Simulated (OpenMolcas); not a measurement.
# singlet HS+: a chain of runs

We compute a single-point energy (UHF/pcseg-0), then a single-point energy (CASSCF(2,2)/pcseg-0), then the energy (CASPT2(2,2)/pcseg-0), then the energy (SC-NEVPT2(2,2)/pcseg-0), then a single-point energy (MRCI(2,2)/pcseg-0) of singlet HS+. 

Program for the calculation: OpenMolcas 26.06.

2 further runs of the same task are left out: 2 that didn't finish.

## 1. The system as given

HS+: 2 atoms, total charge +1, spin state singlet. SMILES of the parent species: `[SH]`. The shape is that of a GFN2-xTB optimisation. That shape belongs to the parent species and isn't relaxed for this state.

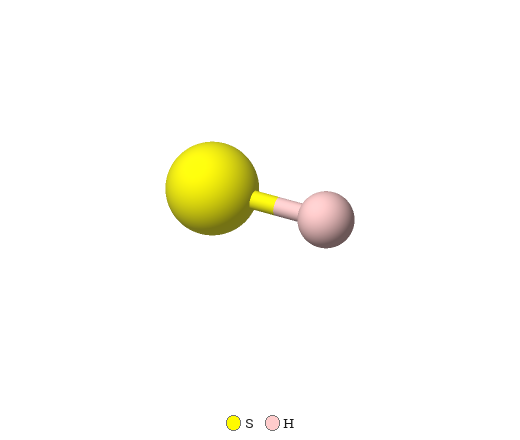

Viewed from a chosen angle; sulfur yellow, hydrogen pink.

## 2. A single-point energy at UHF/pcseg-0 (run 1)

step1.input

```
>>> EXPORT MOLCAS_PRINT=2
&GATEWAY
BasLib=$CurrDir
BasisSet
S.pcseg-0....
S1 0.568010 -0.185670 0.292090 angstrom
End of Basis
BasisSet
H.pcseg-0....
H2 -0.568010 0.185670 -0.292090 angstrom
End of Basis
&SEWARD
&SCF
UHF
Charge=1
Scramble=0.25
PrOrbitals=1 1
```

The basis set pcseg-0 is read from a file made from the Basis Set Exchange's data (not shown).

On the command line:

```console
export MOLCAS_MEM=1860
pymolcas step1.input > step1.log
```

Log:

```text
--- Start Module: gateway ---
[...]
--- Stop Module: gateway /rc=_RC_ALL_IS_WELL_ ---
--- Start Module: seward ---
[...]
      Basis functions           15
--- Stop Module: seward /rc=_RC_ALL_IS_WELL_ ---
--- Start Module: scf ---
[...]
       Convergence after  17 Iterations
[...]
::    Total SCF energy                               -397.1952207298
[...]
      Total spin, S                                     0.6180387388
[...]
      Total electronic charge=   16.000000
      Total            charge=    1.000000
[...]
      Dipole Moment (debye):
      Origin of the operator (angstrom)=    0.5333   -0.1743    0.2742
                   X= -1.8479E+00               Y=  6.0405E-01               Z= -9.5027E-01           Total=  2.1640E+00
      Center of Charge (angstrom)
[...]
--- Stop Module: scf /rc=_RC_ALL_IS_WELL_ ---
[...]
```

Run time: 1.8 s. Hardware: 1 thread of Arm Neoverse V1, shared host; peak memory 0.37 GiB.

## 3. The energy at CASSCF(2,2)/pcseg-0 (run 2)

step2.inp

```
* HS CASSCF

&GATEWAY
  BasLib = $CurrDir
  BasisSet
  S.pcseg-0....
  S1 0.568010 -0.185670 0.292090 angstrom
  End of Basis
  BasisSet
  H.pcseg-0....
  H2 -0.568010 0.185670 -0.292090 angstrom
  End of Basis

&SEWARD

&RASSCF
  FileOrb = $CurrDir/step1.UnaOrb
  Spin = 1
  Nactel = 2 0 0
  Inactive = 7
  Ras2 = 2
  OrbListing = Nothing
  OrbAppear = Compact
```

The basis set pcseg-0 is read from a file made from the Basis Set Exchange's data (not shown).

On the command line:

```console
export MOLCAS_MEM=1860
pymolcas step2.inp > step2.log
```

Log:

```text
--- Start Module: gateway ---
[...]
--- Stop Module: gateway /rc=_RC_ALL_IS_WELL_ ---
--- Start Module: seward ---
[...]
      Basis functions           15
--- Stop Module: seward /rc=_RC_ALL_IS_WELL_ ---
--- Start Module: rasscf ---
[...]
      Number of active orbitals                  2
[...]
      Spin quantum number                      0.0
[...]
      Active orbitals                            2
[...]
      Number of CSFs                             3
[...]
      Number of root(s) required                 1
[...]
      Convergence after  6 iterations
[...]
      printout of CI-coefficients larger than  0.05 for root  1
      energy=    -397.167616
      conf/sym  11     Coeff  Weight
             2  ud   1.00000 1.00000
      Natural orbitals and occupation numbers for root  1
      sym 1:   1.000000   1.000000
      ************************************************************************************************************************
      *                                                    Final results                                                     *
[...]
::    RASSCF root number  1 Total energy:   -397.16761630
[...]
      Total electronic charge=   16.000000
      Total            charge=    1.000000
[...]
      Dipole Moment (debye):
      Origin of the operator (angstrom)=    0.5333   -0.1743    0.2742
                   X= -1.8546E+00               Y=  6.0625E-01               Z= -9.5372E-01           Total=  2.1718E+00
      Center of Charge (angstrom)
[...]
--- Stop Module: rasscf /rc=_RC_ALL_IS_WELL_ ---
[...]
```

It took 1.6 s on 1 thread of Arm Neoverse V1, shared host; peak memory 0.37 GiB.

## 4. A single-point energy at CASPT2(2,2)/pcseg-0 (run 3)

step3.input

```
* HS CASPT2

&GATEWAY
 BasLib=$CurrDir
 BasisSet
 S.pcseg-0....
 S1 0.568010 -0.185670 0.292090 angstrom
 End of Basis
 BasisSet
 H.pcseg-0....
 H2 -0.568010 0.185670 -0.292090 angstrom
 End of Basis

&SEWARD

&RASSCF
 FileOrb=$CurrDir/step2.RasOrb
 Spin=1
 Nactel=2 0 0
 Inactive=7
 Ras2=2
 OrbListing=Nothing
 OrbAppear=Compact

&CASPT2
 Imaginary=0.1
 Frozen=5
```

The basis set pcseg-0 is read from a file made from the Basis Set Exchange's data (not shown).

On the command line:

```console
export MOLCAS_MEM=1860
pymolcas step3.input > step3.log
```

Log:

```text
--- Start Module: gateway ---
[...]
--- Stop Module: gateway /rc=_RC_ALL_IS_WELL_ ---
[...]
      Basis functions           15
[...]
--- Start Module: rasscf ---
[...]
      Number of active orbitals                  2
[...]
      Spin quantum number                      0.0
[...]
      Active orbitals                            2
[...]
      Number of CSFs                             3
[...]
      Number of root(s) required                 1
[...]
      Convergence after  4 iterations
[...]
      printout of CI-coefficients larger than  0.05 for root  1
      energy=    -397.167616
      conf/sym  11     Coeff  Weight
             2  ud   1.00000 1.00000
      Natural orbitals and occupation numbers for root  1
      sym 1:   1.000000   1.000000
      ************************************************************************************************************************
      *                                                    Final results                                                     *
[...]
::    RASSCF root number  1 Total energy:   -397.16761630
[...]
      Total electronic charge=   16.000000
      Total            charge=    1.000000
[...]
      Dipole Moment (debye):
      Origin of the operator (angstrom)=    0.5333   -0.1743    0.2742
                   X= -1.8547E+00               Y=  6.0625E-01               Z= -9.5373E-01           Total=  2.1718E+00
      Center of Charge (angstrom)
[...]
--- Stop Module: rasscf /rc=_RC_ALL_IS_WELL_ ---
--- Start Module: caspt2 ---
[...]
 ###    WARNING: User changed nr of frozen orbitals.                         ###
 ###############################################################################
[...]
      E2 (Variational):          -0.0323522126
      Total energy:            -397.1999685109
[...]
      Reference weight:           0.98734
[...]
::    CASPT2 Root  1     Total energy:   -397.19996851
[...]
--- Stop Module: caspt2 /rc=_RC_ALL_IS_WELL_ ---
[...]
```

Run time: 1.6 s. Hardware: 1 thread of Arm Neoverse V1, shared host; peak memory 0.37 GiB.

## 5. The energy at SC-NEVPT2(2,2)/pcseg-0 (run 4)

step4.input

```
>>> EXPORT MOLCAS_PRINT=2

&GATEWAY
  BasLib=$CurrDir
  BasisSet
  S.pcseg-0....
  S1 0.568010 -0.185670 0.292090 angstrom
  End of Basis
  BasisSet
  H.pcseg-0....
  H2 -0.568010 0.185670 -0.292090 angstrom
  End of Basis

&SEWARD

&RASSCF
  FileOrb=$CurrDir/step2.RasOrb
  Spin=1
  Nactel=2 0 0
  Inactive=7
  Ras2=2
  OrbListing=Nothing
  OrbAppear=Compact

&CASPT2
  SC-NEVPT2
  Frozen=5
```

The basis set pcseg-0 is read from a file made from the Basis Set Exchange's data (not shown).

On the command line:

```console
export MOLCAS_MEM=1860
pymolcas step4.input > step4.log
```

Log:

```text
--- Start Module: gateway ---
[...]
--- Stop Module: gateway /rc=_RC_ALL_IS_WELL_ ---
[...]
      Basis functions           15
[...]
--- Start Module: rasscf ---
[...]
      Number of active orbitals                  2
[...]
      Spin quantum number                      0.0
[...]
      Active orbitals                            2
[...]
      Number of CSFs                             3
[...]
      Number of root(s) required                 1
[...]
      Convergence after  4 iterations
[...]
      printout of CI-coefficients larger than  0.05 for root  1
      energy=    -397.167616
      conf/sym  11     Coeff  Weight
             2  ud   1.00000 1.00000
      Natural orbitals and occupation numbers for root  1
      sym 1:   1.000000   1.000000
      ************************************************************************************************************************
      *                                                    Final results                                                     *
[...]
::    RASSCF root number  1 Total energy:   -397.16761630
[...]
      Total electronic charge=   16.000000
      Total            charge=    1.000000
[...]
      Dipole Moment (debye):
      Origin of the operator (angstrom)=    0.5333   -0.1743    0.2742
                   X= -1.8547E+00               Y=  6.0625E-01               Z= -9.5373E-01           Total=  2.1718E+00
      Center of Charge (angstrom)
[...]
--- Stop Module: rasscf /rc=_RC_ALL_IS_WELL_ ---
--- Start Module: caspt2 ---
[...]
 ###    WARNING: User changed nr of frozen orbitals.                         ###
 ###############################################################################
[...]
      E2 (Variational):          -0.0315592878
[...]
      E2 (Variational):          -0.0315592878
      Total energy:            -397.1991755861
[...]
      Reference weight:           0.98784
[...]
::    SC-NEVPT2 Root  1     Total energy:   -397.19917559
[...]
--- Stop Module: caspt2 /rc=_RC_ALL_IS_WELL_ ---
[...]
```

Run time: 1.6 s. Hardware: 1 thread of Arm Neoverse V1, shared host; peak memory 0.37 GiB.

## 6. The energy at MRCI(2,2)/pcseg-0 (run 5)

step5.input

```
&GATEWAY
 BasLib=$CurrDir
 BasisSet
 S.pcseg-0....
 S1 0.568010 -0.185670 0.292090 angstrom
 End of Basis
 BasisSet
 H.pcseg-0....
 H2 -0.568010 0.185670 -0.292090 angstrom
 End of Basis

&SEWARD

&RASSCF
 FileOrb=$CurrDir/step2.RasOrb
 Spin=1
 Nactel=2 0 0
 Inactive=7
 Ras2=2
 OrbListing=Nothing
 OrbAppear=Compact

&MOTRA
 LumOrb
 Frozen=5

&GUGA
 Electrons=6
 Spin=1
 Inactive=2
 Active=2
 CIAll=1

&MRCI
 SDCI
```

The basis set pcseg-0 is read from a file made from the Basis Set Exchange's data (not shown).

On the command line:

```console
export MOLCAS_MEM=1860
pymolcas step5.input > step5.log
```

Log:

```text
--- Start Module: gateway ---
[...]
--- Stop Module: gateway /rc=_RC_ALL_IS_WELL_ ---
[...]
      Basis functions           15
[...]
      Number of active orbitals                  2
[...]
      Spin quantum number                      0.0
[...]
      Active orbitals                            2
[...]
      Number of CSFs                             3
[...]
      Number of root(s) required                 1
[...]
      Convergence after  4 iterations
[...]
      printout of CI-coefficients larger than  0.05 for root  1
      energy=    -397.167616
      conf/sym  11     Coeff  Weight
             2  ud   1.00000 1.00000
      Natural orbitals and occupation numbers for root  1
      sym 1:   1.000000   1.000000
      ************************************************************************************************************************
      *                                                    Final results                                                     *
[...]
::    RASSCF root number  1 Total energy:   -397.16761630
[...]
      Dipole Moment (debye):
      Origin of the operator (angstrom)=    0.5333   -0.1743    0.2742
                   X= -1.8547E+00               Y=  6.0625E-01               Z= -9.5373E-01           Total=  2.1718E+00
      Center of Charge (angstrom)
[...]
      *** WARNING: Default frozen orbitals is overwritten by user input.
      *** Default values:   5
[...]
--- Start Module: guga ---
[...]
--- Stop Module: guga /rc=_RC_ALL_IS_WELL_ ---
--- Start Module: mrci ---
[...]
       (But an ACPF correction will be computed)
       USE THE DEFAULT ACPF G-VALUE GFAC=  0.33333333333333331
[...]
                      CI ENERGY:  -397.20841337
[...]
                ACPF CORRECTION:    -0.00059406
[...]
      Total electronic charge=   16.000000
      Total            charge=    1.000000
[...]
     ACPF CORRECTION:     -0.00059406
[...]
  CI State   1     Total energy:   -397.20841337     QDav:     -0.00089763     QACPF:     -0.00059406
[...]
--- Stop Module: mrci /rc=_RC_ALL_IS_WELL_ ---
[...]
```

Run time: 1.7 s. Hardware: 1 thread of Arm Neoverse V1, shared host; peak memory 0.37 GiB.

## 7. Summary of results

| quantity | value |
| --- | --- |
| run 1, UHF/pcseg-0: total energy | -397.19522 Eh |
| run 1, UHF/pcseg-0: HOMO energy | -22.09 eV |
| run 1, UHF/pcseg-0: LUMO energy | -9.48 eV |
| run 1, UHF/pcseg-0: HOMO–LUMO gap | 12.60 eV |
| run 1, UHF/pcseg-0: ⟨S²⟩ | 1.000 |
| run 2, CASSCF(2,2)/pcseg-0: total energy | -397.16762 Eh |
| run 3, CASPT2(2,2)/pcseg-0: total energy | -397.19997 Eh |
| run 4, SC-NEVPT2(2,2)/pcseg-0: total energy | -397.19918 Eh |
| run 5, MRCI(2,2)/pcseg-0: total energy | -397.20841 Eh |

What this shows: ⟨S²⟩ (run 1, UHF/pcseg-0) is 1.00 where a pure singlet has 0.00: the reference is spin-contaminated.
